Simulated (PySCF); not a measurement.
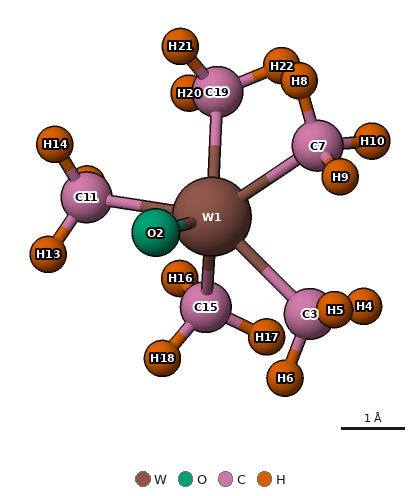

Figure 1. The input geometry (ball-and-stick view, seen at a tilt; atoms are numbered from 1 in the order of the input). Sticks mark near contacts. Bond lengths as drawn: C–H 1.11 Å, C–W 2.24 to 2.26 Å and O–W 1.73 Å.

Run report: C5H15OW (charge −1), single-point calculation

C5H15OW, charge −1, computed with RKS PBE0, W def2-SVP with ECP60, O def2-SVP, C def2-SVP, H def2-SVP; non-relativistic Hamiltonian with a scalar-relativistic core potential; density fitting (PySCF 2.14.0).

It belongs to a series of runs on one base structure; here: singlet excitations, Tamm-Dancoff PBE0.

Input:
```python
mol = gto.M(atom='''
W      0.13958    -0.02885     0.08052
O      1.60350    -0.13300     0.99431
C     -0.93523     1.37024     1.46260
H     -2.02137     1.41511     1.22178
H     -0.84378     1.04351     2.52071
H     -0.54289     2.40818     1.38557
C     -1.08269    -1.37535     1.38916
H     -0.81163    -2.44393     1.24542
H     -0.94826    -1.12673     2.46412
H     -2.16862    -1.28370     1.16170
C      1.45866    -0.06064    -1.75731
H      0.95347     0.00031    -2.74282
H      2.17388     0.78964    -1.68417
H      2.05129    -1.00311    -1.73312
C     -0.37976     1.79822    -1.12452
H     -0.45873     1.58796    -2.21348
H     -1.30989     2.31368    -0.79822
H      0.44860     2.53231    -1.00573
C     -0.59869    -1.70821    -1.22463
H     -0.63594    -1.43448    -2.30210
H      0.11942    -2.55454    -1.13875
H     -1.59466    -2.10662    -0.93021''',
    basis={'W': 'def2-SVP', 'O': 'def2-SVP', 'C': 'def2-SVP', 'H': 'def2-SVP'},
    ecp={'W': 'def2-SVP'},
    charge=-1, spin=0)
mf = dft.RKS(mol, xc='PBE0')
mf.grids.atom_grid = (50, 194)  # f atoms: at least (60, 302), unpruned
mf = mf.density_fit()  # W def2-universal-JKFIT, O def2-universal-JKFIT, C def2-universal-JKFIT, H def2-universal-JKFIT
mf.conv_tol = 1e-08; mf.max_cycle = 55
mf.kernel(dm0)
```

The script is an equivalent of the set-up of the self-consistent field. The run itself was carried out by a driver, which started from the orbitals of the step before it where there was one and computed the further properties.

Machine: 4 threads of Arm Neoverse V1, 24 GiB of memory available, shared host.

Launch command:
```bash
OMP_NUM_THREADS=4 python <driver script>
```

The program's output:
```
init E= -341.357929810997
  HOMO = -0.0763040923643347  LUMO = 0.134155450015565  gap/eV = 5.72690
cycle= 1 E= -341.359190982229  delta_E= -0.00126  |g|= 0.14  |ddm|= 0.361
  HOMO = -0.0908681043874644  LUMO = 0.108645100527785  gap/eV = 5.42903
cycle= 2 E= -341.315673349744  delta_E= 0.0435  |g|= 0.485  |ddm|= 0.491
  HOMO = -0.080950703205982  LUMO = 0.124330637401202  gap/eV = 5.58599
cycle= 3 E= -341.363224761889  delta_E= -0.0476  |g|= 0.0314  |ddm|= 0.355
  HOMO = -0.0792172983603727  LUMO = 0.128648471421047  gap/eV = 5.65632
cycle= 4 E= -341.363463826342  delta_E= -0.000239  |g|= 0.00736  |ddm|= 0.0452
  HOMO = -0.0788767954375018  LUMO = 0.128474630731262  gap/eV = 5.64232
cycle= 5 E= -341.363475896151  delta_E= -1.21e-05  |g|= 0.00253  |ddm|= 0.00873
  HOMO = -0.0791570671856086  LUMO = 0.128296914835641  gap/eV = 5.64511
cycle= 6 E= -341.363477597777  delta_E= -1.7e-06  |g|= 0.000342  |ddm|= 0.00331
  HOMO = -0.0791388753691322  LUMO = 0.128313510014647  gap/eV = 5.64507
cycle= 7 E= -341.363477620215  delta_E= -2.24e-08  |g|= 0.00017  |ddm|= 0.000475
  HOMO = -0.0791361838552938  LUMO = 0.128313380354786  gap/eV = 5.64499
cycle= 8 E= -341.363477626895  delta_E= -6.68e-09  |g|= 5.42e-05  |ddm|= 0.00019
  HOMO = -0.0791392977567114  LUMO = 0.128306505721843  gap/eV = 5.64489
```

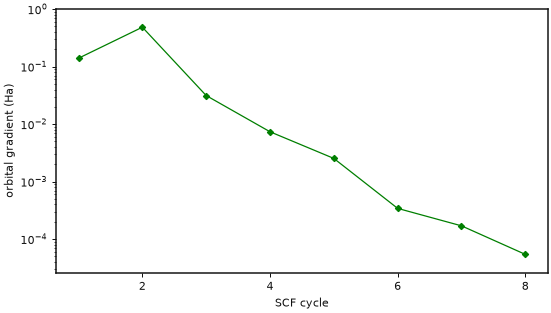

Figure 2. Convergence of the self-consistent field: orbital gradient against the SCF cycle. The residual comes down, with one marked jump up, by a factor of about 3, at step 2.

```
Extra cycle  E= -341.36347762358  delta_E= 3.31e-09  |g|= 0.000137  |ddm|= 0.00017
converged SCF energy = -341.36347762358
```

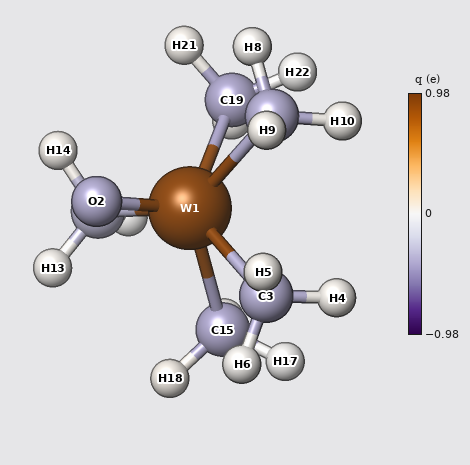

Figure 3. Mulliken charges, as the colour of each atom (ball-and-stick view, seen at a tilt; atoms are numbered from 1 in the order of the input; Mulliken charges depend strongly on the basis). By element: W +0.93, O −0.38, C −0.42 to −0.33 and H +0.01 to +0.04 e.

Key numbers:

| quantity | value |
| --- | --- |
| outcome | converged |
| total energy | −341.363478 hartree |
| HOMO | −2.15 eV |
| LUMO | 3.49 eV |
| wall time | 2.2 min (CPU time 8.9 min) |
| peak memory | 3.7 GiB |
